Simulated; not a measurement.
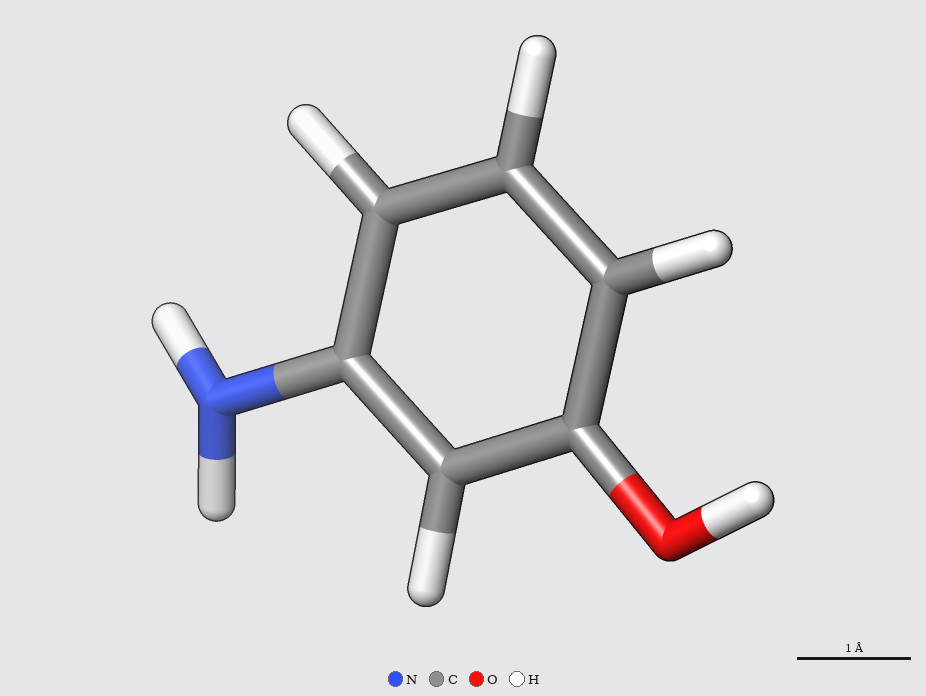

Starting geometry of the run.

The calculation was set up as follows.

```yaml
crystal:
  periodic: [false, false, false]
  atoms:
    - {symbol: N, position_ang: [0.952918, 1.327585, 1.885806]}
    - {symbol: C, position_ang: [0.495675, 0.528305, 0.853089]}
    - {symbol: C, position_ang: [1.102107, -0.703365, 0.587702]}
    - {symbol: C, position_ang: [0.598703, -1.514832, -0.411016]}
    - {symbol: C, position_ang: [-0.502343, -1.135423, -1.163494]}
    - {symbol: C, position_ang: [-1.101417, 0.090374, -0.895942]}
    - {symbol: O, position_ang: [-2.180549, 0.534421, -1.589478]}
    - {symbol: C, position_ang: [-0.610327, 0.917353, 0.101543]}
    - {symbol: H, position_ang: [0.714713, 2.303107, 1.820409]}
    - {symbol: H, position_ang: [1.910410, 1.178740, 2.157031]}
    - {symbol: H, position_ang: [1.960583, -1.018483, 1.170311]}
    - {symbol: H, position_ang: [1.075388, -2.467881, -0.611267]}
    - {symbol: H, position_ang: [-0.890036, -1.778948, -1.946443]}
    - {symbol: H, position_ang: [-2.421362, -0.125373, -2.245257]}
    - {symbol: H, position_ang: [-1.104462, 1.864419, 0.287006]}
basis:
  gaussian: {orbitals: "6-31G*"}
hamiltonian: {xc: {name: revPBE}, dispersion: d3bj}
md: {timestep: 0.5 fs, n_steps: 50, ensemble: nvt_langevin, temperature: 700, initial_velocities: maxwell_boltzmann, friction: 0.01, seed: 167}
```

It was started with:

```sh
dft run in.yaml --threads 2 --pin off --events-out ev --progress --plain --max-ram 32768MiB --backend cpu
```

What the program printed (its end):

```
mean field -9869.42285940 eV, -362.6946003480 hartree, gradient 2.3e-5 eV, S^2 0.000000; 1 other end points of the search recorded, 0 dependent functions left out
the calculation of the forces begins
reference -9869.42289492 eV, -362.6946016533 hartree; 29, 29 occupied and 105, 105 virtual orbitals, 1601 factors
md step    50: t =    25.00 fs  T =   392.3 K  F+E_penalty+E_count = -9870.41444509 eV  E_kin = 0.760554 eV  (54 SCF iters, 3 dispersion substeps)
Total energy: -9870.41448061 eV, -362.7310417550 hartree
Atom 0 at     0.938565     1.451755     2.035562 Å, force    -0.141927     0.341882    -0.488320 eV/Å
Atom 1 at     0.497343     0.693563     0.921686 Å, force    -0.310161    -1.179943    -0.323073 eV/Å
Atom 2 at     1.153904    -0.585791     0.717566 Å, force     0.437932     0.371414     0.487307 eV/Å
Atom 3 at     0.668252    -1.511842    -0.213837 Å, force     0.550379    -1.182895    -0.196055 eV/Å
Atom 4 at    -0.377226    -1.176293    -1.086612 Å, force     0.827559     2.062264     2.764809 eV/Å
Atom 5 at    -1.024892     0.052634    -0.923273 Å, force    -0.856724     0.216112    -0.500448 eV/Å
Atom 6 at    -2.089703     0.361163    -1.818158 Å, force     0.589625     0.838212     1.025738 eV/Å
Atom 7 at    -0.647875     0.986482     0.106568 Å, force     0.624566    -0.535820    -0.684391 eV/Å
Atom 8 at     0.483405     2.375596     2.196859 Å, force     0.646523    -0.695644    -0.406403 eV/Å
Atom 9 at     1.972078     1.441891     2.113691 Å, force    -0.732936     0.333060     0.150223 eV/Å
Atom 10 at     2.089297    -0.802944     1.299779 Å, force    -0.875399     0.020535    -0.202889 eV/Å
Atom 11 at     1.049811    -2.595576    -0.299252 Å, force    -0.010577     1.675663     0.220034 eV/Å
Atom 12 at    -0.643934    -1.803289    -1.836000 Å, force    -1.060771    -2.234046    -2.474290 eV/Å
Atom 13 at    -2.433585    -0.433123    -2.282131 Å, force     0.561719    -0.092396     0.379283 eV/Å
Atom 14 at    -1.104277     1.975596     0.101115 Å, force    -0.249807     0.061601     0.248476 eV/Å
Dipole moment:     0.185722     0.055447     0.015822 e Å
```

Self-consistency was reached.

The run behind this (15 atoms in its input) took 2.1 min of wall time on 2 threads of AMD EPYC 7R13. The host was shared, and the program was a development build.
